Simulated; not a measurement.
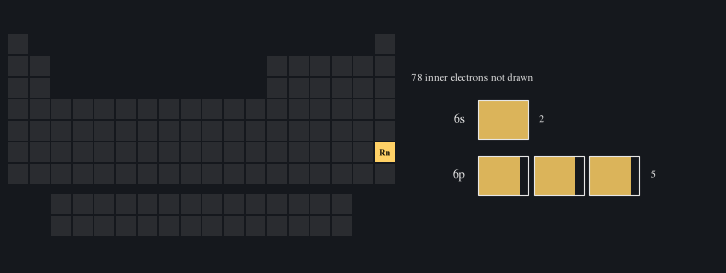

Left, the place of radon in the periodic table; right, the outer shells as the input fills them: a box for each of the 2l + 1 orbitals, shaded by the share of the shell that is filled, with the electron count at the right.

**Rn⁺: atomic calculation**

System: Rn⁺ (Z = 86, 85 electrons) in the configuration [Xe] 4f14 5d10 6s2 6p5 (6p1/2: 2, 6p3/2: 3).
Method: Dirac Kohn-Sham, PBE, spin-unpolarised, spherical densities, point nucleus (the in-house radial solver).

Input file:
```
Z 86
configuration [Hg] 6p5
relativity Dirac
functional pbe,pbe
spin unpolarised
j_filling energy
nucleus point
c 137.035999084
mesh_step 0.03
max_iterations 60
```

Energies in input and log are in hartree, lengths in bohr.

Hardware: 1 thread of Intel Xeon, 163 GiB of memory available, shared host.

Launched within a batch (the task file carries these settings):
```bash
python <driver script> task.json out
```

The program's output:
```
1s1/2   1   2.0000       -3618.50631829
2s1/2   1   2.0000        -658.51424958
2p1/2   1   2.0000        -633.40689290
2p3/2   1   4.0000        -532.28293602
3s1/2   1   2.0000        -161.71701177
3p1/2   1   2.0000        -150.36844372
3p3/2   1   4.0000        -127.49546590
3d3/2   1   4.0000        -109.15212069
3d5/2   1   6.0000        -104.36584753
4s1/2   1   2.0000         -38.79953315
4p1/2   1   2.0000         -33.80447949
4p3/2   1   4.0000         -28.05535834
4d3/2   1   4.0000         -19.99543185
4d5/2   1   6.0000         -18.92489407
4f5/2   1   6.0000          -8.40520394
4f7/2   1   8.0000          -8.14648933
5s1/2   1   2.0000          -7.71211046
5p1/2   1   2.0000          -5.90493103
5p3/2   1   4.0000          -4.70365147
5d3/2   1   4.0000          -2.11993469
5d5/2   1   6.0000          -1.95740412
6s1/2   1   2.0000          -1.11787003
6p1/2   1   2.0000          -0.68646890
6p3/2   1   3.0000          -0.54186754
Etot -23620.951534374857
Ekin 28041.25976647391
Encl -60205.068440217576
Eh 8966.980952062127
Exc -424.12381269332184
err 5.173749392920819e-09
it 14
```

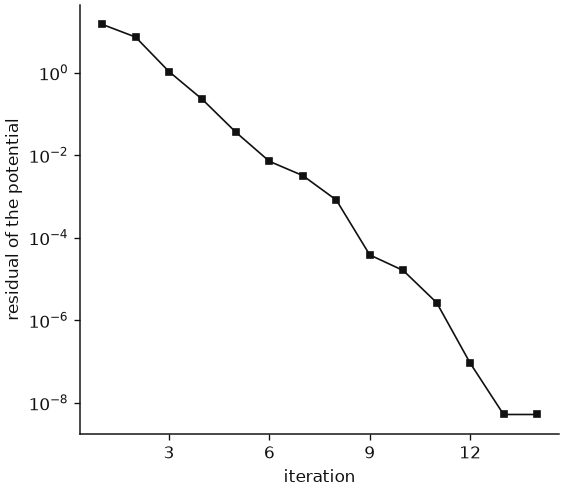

Convergence: residual of the potential against the iteration. The residual falls almost steadily, with no more than small rises or pauses. It goes from 15 to 5.2×10⁻⁹ in 14 steps.

What the run reported:

```
                       quantity                value
                        outcome            converged
                   total energy  −23620.9515 hartree
                 kinetic energy   28041.2598 hartree
        electron–nucleus energy  −60205.0684 hartree
                 Hartree energy    8966.9810 hartree
    exchange–correlation energy  −424.123813 hartree
radius at density 0.001 e/bohr³            4.26 bohr
                 SCF iterations                   14
```

What is odd here:

A numerical setting was moved from its usual value: mesh step h = 0.03. The program ran to the end. Its total energy differs from that of the same run with the usual input (−23620.95155 hartree) by +1.6×10⁻⁵ hartree, a small shift.

Of two timed runs behind this, the shorter took 0.05 s of wall time and the longer 0.15 s, on one thread of Intel Xeon 6975P-C. The machines were shared with other jobs, which can slow a run.
